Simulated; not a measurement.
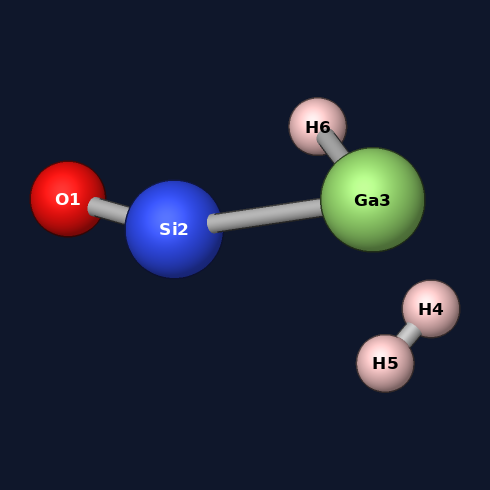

The questions are on Mulliken charges. The geometry was computed by an optimisation with PBE0-D4/def2-TZVP. No frequency run is at hand to confirm it as a minimum. Properties computed with RKS PBE0-D4/def2-TZVP.

Give the Mulliken charges atom by atom.

| atom | value (e) |
| --- | --- |
| O1 | −0.45 |
| Si2 | 0.22 |
| Ga3 | 0.15 |
| H4 | 0.06 |
| H5 | 0.05 |
| H6 | −0.02 |

Mulliken values depend strongly on the basis set and can even reverse the polarity of a bond.

Run time: the PBE0-D4/def2-TZVP run behind this (6 atoms in its input) took 23 s of wall time on 2 threads of Arm Neoverse V1. The host was shared, so the time is rough. The program was a development build.
